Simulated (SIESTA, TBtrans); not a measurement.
# Transport through 1 layer of Ni in Cu(111), on the host's in-plane sites (relaxed at zero bias, lead layers held), part 2 of 3

A study of how the conductance of 1 layer of Ni in Cu(111), on the host's in-plane sites (relaxed at zero bias, lead layers held) changes with the level of theory. The current runs along the third cell vector; the first and last atoms are layers of the leads.

SIESTA 5.4.2 and TBtrans 5.4.2; PBE, numerical atomic orbitals (DZP), PseudoDojo norm-conserving files converted to PSML; other levels are named step by step (the session's first sound run).

So far. Step 2 (Relaxing the channel): The path lists 4 of the run's 5 geometries; the energy of the last one is missing from the table. From the first geometry to the last the energy changes by -0.0182 eV. Step 3 (One principal layer of the lead): SIESTA lists orbital radii in bohr. The longest on the lead's atoms, 6.29 bohr, is 3.33 Å, so two such orbitals overlap up to 6.66 Å; the nearest atoms of layers two apart are 8.54 Å apart.

In doubt: a PseudoDojo file used here is known to give poor structures and forces, which bears on pressures, cells, forces and phonons.

**4. Self-consistent junction, 0 V, case PBE, DZP, periodic**

This step: PBE, numerical atomic orbitals (DZP), PseudoDojo norm-conserving files converted to PSML; periodic run of the junction (SIESTA 5.4.2).

System of this step: 1 layer of Ni in Cu(111), on the host's in-plane sites as built, then relaxed. The cell holds 15 atoms: 14 Cu and 1 Ni. Its edges and angles: a = 2.574 Å, b = 2.574 Å, c = 31.322 Å, α = 90.0°, β = 90.0°, γ = 60.0°. Regions: left electrode layer, 3 atoms (3 Cu); scattering region, 9 atoms (8 Cu and 1 Ni); right electrode layer, 3 atoms (3 Cu). The structure's axis is c.

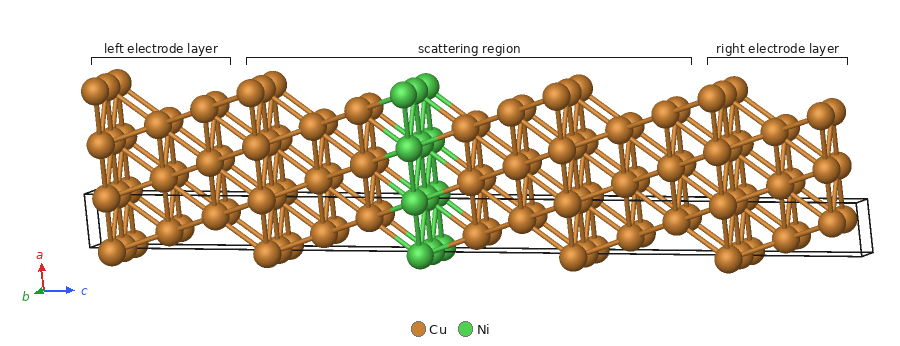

The cell of this step (copper orange, nickel green). 3×2×1 cells are drawn. Some periodic images of atoms are drawn too.

The junction runs as a periodic cell, and its Hamiltonian is saved for the transmission.

File DEV.fdf:

```
SystemLabel DEV
NumberOfAtoms 15
NumberOfSpecies 2
%block ChemicalSpeciesLabel
  1 29 Cu
  2 28 Ni
%endblock ChemicalSpeciesLabel
LatticeConstant 1.0 Ang
%block LatticeVectors
  2.573869 0.000000 0.000000
  1.286934 2.229036 0.000000
  0.000000 0.000000 31.322255
%endblock LatticeVectors
AtomicCoordinatesFormat Ang
%block AtomicCoordinatesAndAtomicSpecies
  0.000000 0.000000 1.050777 1
  1.286934 0.743012 3.152332 1
  2.573869 1.486024 5.253887 1
  0.000023 0.000013 7.356728 1
  1.287600 0.743396 9.429268 1
  2.573260 1.485672 11.504728 1
  0.000001 0.000001 13.561206 2
  1.287560 0.743374 15.620206 1
  2.573243 1.485663 17.699720 1
  -0.000005 -0.000002 19.770776 1
  1.287657 0.743429 21.866406 1
  2.573199 1.485637 23.964541 1
  0.000000 0.000000 26.068368 1
  1.286934 0.743012 28.169923 1
  2.573869 1.486024 30.271478 1
%endblock AtomicCoordinatesAndAtomicSpecies
%block DM.InitSpin
  7 0.70
%endblock DM.InitSpin
XC.Functional GGA
XC.Authors PBE
PAO.BasisSize DZP
PAO.EnergyShift 0.01 Ry
PAO.SplitNorm 0.15
Mesh.Cutoff 300 Ry
ElectronicTemperature 300 K
Spin polarized
MaxSCFIterations 200
SCF.MustConverge true
SCF.DM.Tolerance 0.0001
SCF.H.Tolerance 0.001 eV
SCF.Mixer.Method Pulay
SCF.Mixer.Weight 0.05
SCF.Mixer.History 10
WriteMullikenPop 1
%block kgrid.MonkhorstPack
  10 0 0 0.0
  0 10 0 0.0
  0 0 2 0.0
%endblock kgrid.MonkhorstPack
%block TS.Elecs
  Left
  Right
%endblock TS.Elecs
%block TS.Elec.Left
  HS ELEC.TSHS
  DM-init bulk
  chemical-potential Left
  semi-inf-direction -A3
  electrode-position 1
  bulk true
  Eta 0.0001 eV
  Out-of-core true
  tbt.Out-of-core false
%endblock TS.Elec.Left
%block TS.Elec.Right
  HS ELEC.TSHS
  DM-init bulk
  chemical-potential Right
  semi-inf-direction +A3
  electrode-position end -1
  bulk true
  Eta 0.0001 eV
  Out-of-core true
  tbt.Out-of-core false
%endblock TS.Elec.Right
%block TS.ChemPots
  Left
  Right
%endblock TS.ChemPots
%block TS.ChemPot.Left
  mu V/2
  contour.eq
    begin
      C-Left
      T-Left
    end
%endblock TS.ChemPot.Left
%block TS.Contour.C-Left
  part circle
  from -130.0 eV + V/2 to -10 kT + V/2
  points 40
  method g-legendre
%endblock TS.Contour.C-Left
%block TS.Contour.T-Left
  part tail
  from prev to inf
  points 10
  method g-fermi
%endblock TS.Contour.T-Left
%block TS.ChemPot.Right
  mu -V/2
  contour.eq
    begin
      C-Right
      T-Right
    end
%endblock TS.ChemPot.Right
%block TS.Contour.C-Right
  part circle
  from -130.0 eV - V/2 to -10 kT - V/2
  points 40
  method g-legendre
%endblock TS.Contour.C-Right
%block TS.Contour.T-Right
  part tail
  from prev to inf
  points 10
  method g-fermi
%endblock TS.Contour.T-Right
TS.Elecs.Neglect.Principal true
TS.Contours.Eq.Pole 2.5 eV
%block TS.Contours.nEq
  neq
%endblock TS.Contours.nEq
%block TS.Contour.nEq.neq
  part line
  from -|V|/2 - 5 kT to |V|/2 + 5 kT
  delta 0.02 eV
  method mid-rule
%endblock TS.Contour.nEq.neq
Diag.ParallelOverK true
SaveElectrostaticPotential true
DM.UseSaveDM true
SolutionMethod diagon
TS.HS.Save true
```

The run is started by

```console
OMP_NUM_THREADS=1 mpirun -n 4 siesta DEV.fdf > periodic.scf0.out
```

Log:

```text
[set-up: chosen lines alone; mixer, timer, moment and ruler lines and repeats of a warning are left out throughout]
                           *  WELCOME TO SIESTA  *
reinit: Reading from file DEV.fdf
reinit: System Label: DEV
Semicore shell(s) with  8 electrons included in the valence for Cu
Semicore shell(s) with  8 electrons included in the valence for Ni
# WARNING: This information might be incomplete!
siesta: System type = bulk
initatomlists: Number of atoms, orbitals, and projectors:     15   285   270
redata: Spin configuration                          = collinear
redata: Mesh Cutoff                                 =   300.0000 Ry
redata: Max. number of SCF Iter                     =      200
Total number of electrons:   284.000000
siesta: k-grid: Number of k-points = 116
Attempting to read DM from file... Failed...
InitMesh: MESH = 24 x 24 x 360 = 207360
InitMesh: Mesh cutoff (required, used) =   300.000   320.398 Ry
[...]
iscf     Eharris(eV)        E_KS(eV)     FreeEng(eV)     dDmax    Ef(eV) dHmax(eV)
   scf:    1   -75526.095048   -76373.858848   -76373.879808  1.053445  3.568363172.222367
   scf:    2   -27148.370901   -61067.860629   -61067.887676  0.913189  5.655249**********
   scf:    3   -74447.582482   -76534.542063   -76534.563669  1.103250  2.532048127.947119
   scf:    4   -76568.767696   -76617.441878   -76617.463374  0.084098  2.191829 59.444623
   scf:    5   -75333.079254   -76313.527660   -76313.549712  0.698127  1.474679278.094598
   scf:    6   -76775.187097   -76582.401083   -76582.427254  0.243116  1.281868170.881563
   scf:    7   -76526.670100   -76700.564151   -76700.584835  0.471751  1.058069 58.558243
   scf:    8   -70402.684064   -74789.346019   -74789.362567  0.910299  0.558050596.890278
   scf:    9   -76666.781983   -75820.779018   -75820.792708  0.334219  0.086976415.313986
   scf:   10   -76980.749340   -76502.286160   -76502.302987  0.427859 -0.530600223.743145
   scf:   11   -76697.446094   -76605.802362   -76605.815197  0.081436 -0.660265177.512669
   scf:   12   -76786.403858   -76780.946340   -76780.962708  0.431244 -1.070634  3.618882
   scf:   13   -76780.858435   -76780.914844   -76780.931097  0.002969 -1.086780  3.869489
   scf:   14   -76781.103587   -76781.059592   -76781.075954  0.006769 -1.087969  1.242610
   scf:   15   -76781.028760   -76781.052272   -76781.068596  0.002524 -1.095592  1.712376
   scf:   16   -76781.097126   -76781.083786   -76781.100180  0.005238 -1.102025  0.802271
   scf:   17   -76781.090738   -76781.091174   -76781.107626  0.009365 -1.120788  0.522017
   scf:   18   -76781.099581   -76781.097691   -76781.114182  0.008380 -1.142603  0.724430
   scf:   19   -76781.100910   -76781.101057   -76781.117656  0.005765 -1.166793  0.265330
   scf:   20   -76781.101627   -76781.101445   -76781.118084  0.001480 -1.173934  0.365762
   scf:   21   -76781.104526   -76781.103231   -76781.119980  0.005071 -1.193484  0.245103
   scf:   22   -76781.103696   -76781.103538   -76781.120266  0.000279 -1.194282  0.109279
   scf:   23   -76781.103689   -76781.103633   -76781.120355  0.000510 -1.193834  0.050032
   scf:   24   -76781.103785   -76781.103710   -76781.120438  0.000636 -1.195585  0.051173
   scf:   25   -76781.103922   -76781.103815   -76781.120538  0.000590 -1.196324  0.037011
   scf:   26   -76781.103963   -76781.103888   -76781.120606  0.000513 -1.196522  0.029570
   scf:   27   -76781.104063   -76781.103973   -76781.120683  0.000777 -1.196331  0.024477
   scf:   28   -76781.104067   -76781.104018   -76781.120730  0.000545 -1.196724  0.020267
   scf:   29   -76781.104066   -76781.104041   -76781.120763  0.000462 -1.197453  0.023350
   scf:   30   -76781.104065   -76781.104052   -76781.120779  0.000225 -1.197668  0.020094
   scf:   31   -76781.104097   -76781.104071   -76781.120808  0.000561 -1.197750  0.013667
   scf:   32   -76781.104075   -76781.104072   -76781.120821  0.000425 -1.197381  0.014077
   scf:   33   -76781.104073   -76781.104072   -76781.120830  0.000519 -1.196782  0.003773
   scf:   34   -76781.104069   -76781.104070   -76781.120830  0.000042 -1.196728  0.003351
   scf:   35   -76781.104065   -76781.104068   -76781.120831  0.000064 -1.196694  0.003165
   scf:   36   -76781.104060   -76781.104064   -76781.120832  0.000156 -1.196634  0.002396
   scf:   37   -76781.104059   -76781.104062   -76781.120832  0.000062 -1.196665  0.001593
   scf:   38   -76781.104059   -76781.104060   -76781.120833  0.000103 -1.196661  0.001083
   scf:   39   -76781.104057   -76781.104058   -76781.120833  0.000085 -1.196692  0.001347
   scf:   40   -76781.104057   -76781.104058   -76781.120833  0.000027 -1.196735  0.001198
   scf:   41   -76781.104055   -76781.104056   -76781.120833  0.000041 -1.196768  0.001089
   scf:   42   -76781.104054   -76781.104055   -76781.120833  0.000045 -1.196773  0.001459
   scf:   43   -76781.104054   -76781.104055   -76781.120833  0.000026 -1.196756  0.001578
   scf:   44   -76781.104054   -76781.104054   -76781.120833  0.000027 -1.196723  0.001344
   scf:   45   -76781.104056   -76781.104055   -76781.120833  0.000050 -1.196747  0.000636
SCF Convergence by DM+H criterion
max |DM_out - DM_in|         :     0.0000496093
max |H_out - H_in|      (eV) :     0.0006360469
SCF cycle converged after 45 iterations
[...]
siesta: E_KS(eV) =           -76781.1041
[...]
Max    0.076657    constrained
[...]
siesta: Final energy (eV):
siesta:  Band Struct. =  -10446.046603
siesta:       Kinetic =   35269.285316
siesta:       Hartree =   22991.454974
siesta:         Edftu =       0.000000
siesta:       Eso     =       0.000000
siesta:    Ext. field =       0.000000
siesta:         Exch. =   -8985.567666
siesta:         Corr. =    -477.290229
siesta:     Bulk bias =       0.000000
siesta:   Exch.-corr. =   -9462.857895
siesta:  Ion-electron =  -81911.831249
siesta:       Ion-ion =  -43667.155201
siesta:       Ekinion =       0.000000
siesta: D3 dispersion =       0.000000
siesta:         Total =  -76781.104055
siesta:         Fermi =      -1.196747
siesta: Atomic forces (eV/Ang):
siesta:      1    0.000010    0.000006    0.003048
siesta:      2   -0.000018   -0.000011   -0.003591
siesta:      3   -0.000047   -0.000027    0.022100
siesta:      4    0.000243    0.000141   -0.076657
siesta:      5   -0.000194   -0.000112   -0.008837
siesta:      6    0.001385    0.000802   -0.002536
siesta:      7    0.000032    0.000018    0.011942
siesta:      8   -0.000413   -0.000240   -0.006508
siesta:      9    0.000329    0.000191   -0.007118
siesta:     10   -0.000116   -0.000068    0.062366
siesta:     11   -0.000059   -0.000035   -0.017604
siesta:     12    0.000014    0.000009    0.009377
siesta:     13   -0.000168   -0.000097   -0.002739
siesta:     14    0.000022    0.000012    0.004064
siesta:     15    0.000029    0.000016   -0.004148
siesta: ----------------------------------------
siesta:    Tot    0.001049    0.000607   -0.016841
[...]
WARNING: BASIS_ENTHALPY and BASIS_HARRIS_ENTHALPY files are deprecated. They will be removed in future releases.
[...]
Mulliken Atomic Populations:
Atom #   charge [q] valence [e]      Sz [e]  Species
     1     0.000188   18.999812    0.002526  Cu
     2    -0.000541   19.000541    0.000675  Cu
     3     0.001821   18.998179   -0.002477  Cu
     4     0.000126   18.999874    0.002010  Cu
     5     0.002156   18.997844    0.005100  Cu
     6    -0.115587   19.115587   -0.013388  Cu
     7     0.222774   17.777226    0.353163  Ni
     8    -0.114614   19.114614   -0.013465  Cu
     9     0.002464   18.997536    0.004918  Cu
    10    -0.000477   19.000477    0.001923  Cu
    11     0.001081   18.998919   -0.002422  Cu
    12    -0.000087   19.000087    0.000705  Cu
    13     0.000707   18.999293    0.002499  Cu
    14    -0.000066   19.000066   -0.000301  Cu
    15     0.000054   18.999946   -0.000275  Cu
-------------------------------------------
 Total     0.000000                0.341190
[...]
Job completed
Job completed
```

It took 6.7 min on 4 MPI ranks of Intel Xeon at 2.70GHz, shared host; peak memory 0.93 GiB.

This step gave:

```
free energy  : -76781.1208 eV
Fermi energy : -1.197 eV
orbitals     : 285
```

Mulliken moment by atom:

| atom | Mulliken moment (μB) |
| --- | --- |
| Cu1 | 0.002 |
| Cu2 | 0.001 |
| Cu3 | -0.002 |
| Cu4 | 0.002 |
| Cu5 | 0.005 |
| Cu6 | -0.013 |
| Ni7 | 0.353 |
| Cu8 | -0.013 |
| Cu9 | 0.005 |
| Cu10 | 0.002 |
| Cu11 | -0.003 |
| Cu12 | 0.000 |
| Cu13 | 0.003 |
| Cu14 | 0.000 |
| Cu15 | 0.000 |

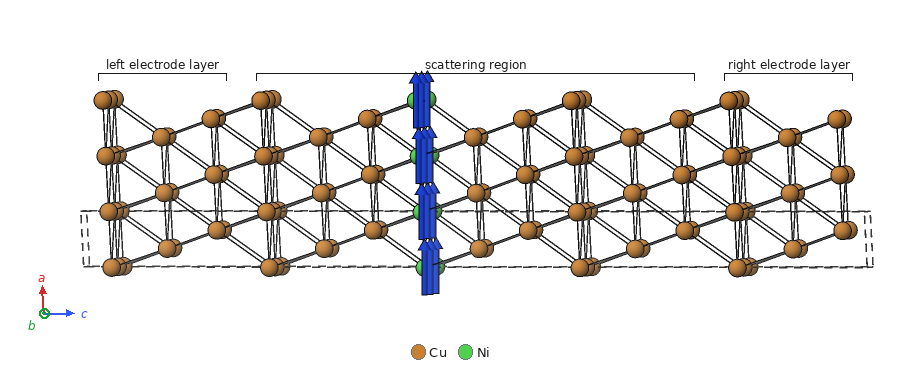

Mulliken moment as arrows, the longest 0.353 μB. Up and down stand for the sign. Arrows give size and sign along the axis of quantisation, drawn up and down the page. 3×2×1 cells are drawn. Some periodic images of atoms are drawn too.

This run is periodic; the leads' self-energies come in only at the next step.

**5. T(E) at 0 V, case PBE, DZP, periodic**

This step: PBE, numerical atomic orbitals (DZP), PseudoDojo norm-conserving files converted to PSML; Hamiltonian of the periodic cell between leads' self-energies (TBtrans 5.4.2).

With the Hamiltonian fixed, the transmission follows on an energy grid along the real axis; no further self-consistency is needed.

File TBT.fdf:

```
TS.Voltage 0 eV
TBT.HS DEV.TSHS
%block TBT.k
  20 0 0 0.0
  0 20 0 0.0
  0 0 1 0.0
%endblock TBT.k
%block TBT.Contour.line
  from -1.02 eV to 1.02 eV
  delta 0.04 eV
  method mid-rule
%endblock TBT.Contour.line
TBT.T.Bulk true
TBT.DOS.Gf true
TBT.T.Eig 0
TBT.Elecs.Eta 0.0001 eV
%include DEV.fdf
```

The run is started by

```console
OMP_NUM_THREADS=1 mpirun -n 4 tbtrans TBT.fdf > periodic.tbt0.out
```

Log:

```text
[set-up: chosen lines alone; mixer, timer, moment and ruler lines and repeats of a warning are left out throughout]
                           *  WELCOME TO TBtrans  *
reinit: Reading from file TBT.fdf
reinit: System Label: DEV
tbt: Number of transport k-points = 202
tbt: Electronic temperature (reference)             =  300.0000 K
tbt: No applied bias
tbt:           >> Electrodes <<
tbt: >> Left
tbt:   Chemical shift                               =    0.000000 eV
tbt:   Electronic temperature                       =  300.000000 K
tbt:   Electrode self-energy imaginary Eta          =  0.1000E-03 eV
tbt: >> Right
tbt:   Chemical shift                               =    0.000000 eV
tbt:   Electronic temperature                       =  300.000000 K
tbt:   Electrode self-energy imaginary Eta          =  0.1000E-03 eV
ts:              >> TBtrans contour <<
 Left principal cell is perfect!
 Right principal cell is perfect!
Region (9): [A]-device
  [ 4 -- 12 ]
  [ 1 -- 3 ]
  [ 4 -- 6 ]
  [ 13 -- 15 ]
  [ 10 -- 12 ]
Region (4): [TRI] device region
tbt: [memory] sum of electrode and sparse: 4.864 MB
tbt: Estimated file size of DEV.TBT_UP.nc: 11.329 MB
[...]
Currents (ensure entire Fermi function window):
Left -> Right, V [V] / I [A]:  0.00000     V /  0.00000     A
Left -> Right, V [V] / P [W]:  0.00000     V /  0.00000     W
[...]
tbt: Estimated file size of DEV.TBT_DN.nc: 11.329 MB
[...]
Currents (ensure entire Fermi function window):
Left -> Right, V [V] / I [A]:  0.00000     V /  0.00000     A
Left -> Right, V [V] / P [W]:  0.00000     V /  0.00000     W
```

It took 2.8 min on 4 MPI ranks; peak memory 0.28 GiB.

Numbers from this step:

```
transmission of spin up   : 0.6443
transmission of spin down : 0.6297
open channels, spin up    : 0.8022
open channels, spin down  : 0.8022
conductance               : 0.6345 G₀
conductance per area      : 8.57e14 S/m²
```

Each spin. Table of transmission by energy, zero at the Fermi level:

```csv
energy (eV),up,down
-1.000,0.427,0.428
-0.920,0.425,0.436
-0.800,0.459,0.491
-0.720,0.457,0.531
-0.600,0.528,0.507
-0.520,0.600,0.464
-0.400,0.576,0.487
-0.320,0.572,0.531
-0.200,0.650,0.609
-0.120,0.658,0.588
0.000,0.644,0.630
0.120,0.665,0.594
0.200,0.682,0.601
0.320,0.690,0.646
0.400,0.690,0.631
0.480,0.700,0.624
0.600,0.713,0.653
0.720,0.731,0.675
0.800,0.738,0.680
0.880,0.740,0.682
1.000,0.741,0.691
```

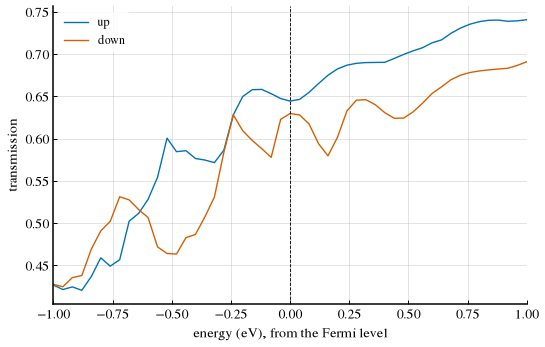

Transmission against energy.

At the mean Fermi level; k in fractions of b1, b2. Transmission by k, spin up, the first 40 of 202 rows:

```csv
k1,k2,weight,t
-0.45,-1.98e-17,0.005,0.9743
-0.4,3.68e-18,0.005,0.9912
-0.35,-1.00e-17,0.005,0.9939
-0.3,-6.07e-18,0.005,0.9795
-0.25,-3.05e-18,0.005,0.9457
-0.2,1.84e-18,0.005,0.8924
-0.15,-3.04e-18,0.005,0.8102
-0.1,9.21e-19,0.005,0.3905
-0.05,4.61e-19,0.005,2.81e-10
0,0,0.0025,2.16e-11
0.5,6.10e-18,0.0025,0.9842
-0.45,0.05,0.005,0.9873
-0.4,0.05,0.005,0.9994
-0.35,0.05,0.005,0.9981
-0.3,0.05,0.005,0.9908
-0.25,0.05,0.005,0.969
-0.2,0.05,0.005,0.9275
-0.15,0.05,0.005,0.8678
-0.1,0.05,0.005,0.754
-0.05,0.05,0.005,8.30e-8
0,0.05,0.005,2.81e-10
0.05,0.05,0.005,2.80e-10
0.1,0.05,0.005,8.32e-8
0.15,0.05,0.005,0.7543
0.2,0.05,0.005,0.868
0.25,0.05,0.005,0.9277
0.3,0.05,0.005,0.9691
0.35,0.05,0.005,0.9909
0.4,0.05,0.005,0.9981
0.45,0.05,0.005,0.9992
0.5,0.05,0.005,0.9871
-0.45,0.1,0.005,0.2284
-0.4,0.1,0.005,0.787
-0.35,0.1,0.005,0.6969
-0.3,0.1,0.005,0.9998
-0.25,0.1,0.005,0.9897
-0.2,0.1,0.005,0.9634
-0.15,0.1,0.005,0.9193
-0.1,0.1,0.005,0.8592
-0.05,0.1,0.005,0.754
```

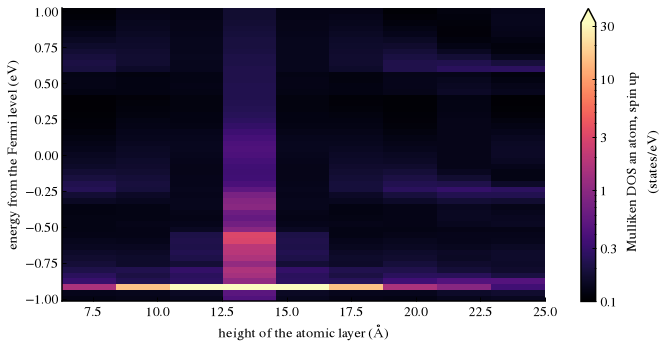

Mulliken DOS an atom, spin up over height of the atomic layer and energy from the Fermi level.

At the mean Fermi level; k in fractions of b1, b2. Transmission by k, spin down, the first 40 of 202 rows:

| k1 | k2 | weight | t |
| --- | --- | --- | --- |
| -0.45 | -1.98e-17 | 0.005 | 0.9462 |
| -0.4 | 3.68e-18 | 0.005 | 0.9233 |
| -0.35 | -1.00e-17 | 0.005 | 0.9898 |
| -0.3 | -6.07e-18 | 0.005 | 0.968 |
| -0.25 | -3.05e-18 | 0.005 | 0.9095 |
| -0.2 | 1.84e-18 | 0.005 | 0.808 |
| -0.15 | -3.04e-18 | 0.005 | 0.6531 |
| -0.1 | 9.21e-19 | 0.005 | 0.2296 |
| -0.05 | 4.61e-19 | 0.005 | 1.16e-9 |
| 0 | 0 | 0.0025 | 1.92e-11 |
| 0.5 | 6.10e-18 | 0.0025 | 0.9388 |
| -0.45 | 0.05 | 0.005 | 0.5683 |
| -0.4 | 0.05 | 0.005 | 0.7886 |
| -0.35 | 0.05 | 0.005 | 0.9737 |
| -0.3 | 0.05 | 0.005 | 0.9903 |
| -0.25 | 0.05 | 0.005 | 0.9531 |
| -0.2 | 0.05 | 0.005 | 0.8815 |
| -0.15 | 0.05 | 0.005 | 0.766 |
| -0.1 | 0.05 | 0.005 | 0.574 |
| -0.05 | 0.05 | 0.005 | 2.19e-8 |
| 0 | 0.05 | 0.005 | 1.16e-9 |
| 0.05 | 0.05 | 0.005 | 1.15e-9 |
| 0.1 | 0.05 | 0.005 | 2.19e-8 |
| 0.15 | 0.05 | 0.005 | 0.5744 |
| 0.2 | 0.05 | 0.005 | 0.7662 |
| 0.25 | 0.05 | 0.005 | 0.8817 |
| 0.3 | 0.05 | 0.005 | 0.9532 |
| 0.35 | 0.05 | 0.005 | 0.9904 |
| 0.4 | 0.05 | 0.005 | 0.9741 |
| 0.45 | 0.05 | 0.005 | 0.7908 |
| 0.5 | 0.05 | 0.005 | 0.5666 |
| -0.45 | 0.1 | 0.005 | 0.005099 |
| -0.4 | 0.1 | 0.005 | 0.2925 |
| -0.35 | 0.1 | 0.005 | 0.89 |
| -0.3 | 0.1 | 0.005 | 0.9245 |
| -0.25 | 0.1 | 0.005 | 0.9986 |
| -0.2 | 0.1 | 0.005 | 0.9517 |
| -0.15 | 0.1 | 0.005 | 0.8772 |
| -0.1 | 0.1 | 0.005 | 0.7566 |
| -0.05 | 0.1 | 0.005 | 0.574 |

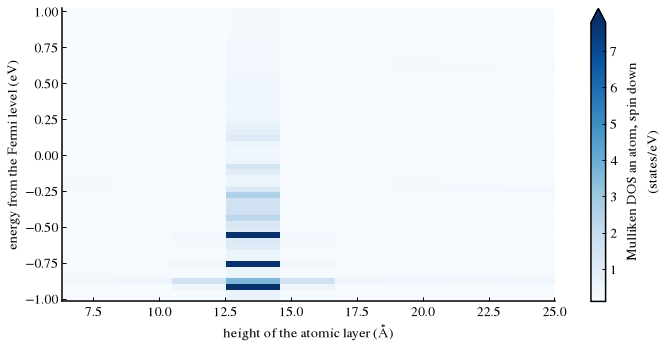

Mulliken DOS an atom, spin down over height of the atomic layer and energy from the Fermi level.

Each spin. Open channels of the lead, up = down against energy, zero at the Fermi level:

```
energy (eV)  open channels of the lead, up = down
     -1.000                                 0.617
     -0.880                                 0.682
     -0.760                                 0.682
     -0.640                                 0.712
     -0.520                                 0.697
     -0.400                                 0.727
     -0.280                                 0.787
     -0.160                                 0.802
     -0.040                                 0.802
      0.000                                 0.802
      0.040                                 0.802
      0.160                                 0.787
      0.280                                 0.787
      0.400                                 0.787
      0.520                                 0.817
      0.640                                 0.847
      0.760                                 0.847
      0.880                                 0.847
      1.000                                 0.832
```

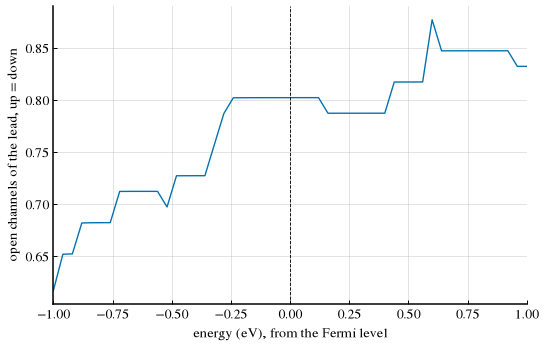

Open channels of the lead, up = down against energy.

The conductance is 0.634 G0. By hand: With G0 = 2e²/h = 77.48 µS, G = 0.634 × 77.48 µS = 49.2 µS, a resistance of 20.3 kΩ a cell. Per area that is a resistance of 0.00117 Ω µm².

(Part 2 of 3 ends here.)

[Logs are printed without paths, hosts, clocks, repeated set-up lines and the standing remarks that a program may print on its own settings, such as how far it seeks lower states.]

[Hosts, paths, dates, database ids (printed as entryN), source tags and the programs' standing remarks are cut or masked in the printed files.]

[The hand estimate by Mott's formula is printed only where it lies within 25 % of the full integral.]
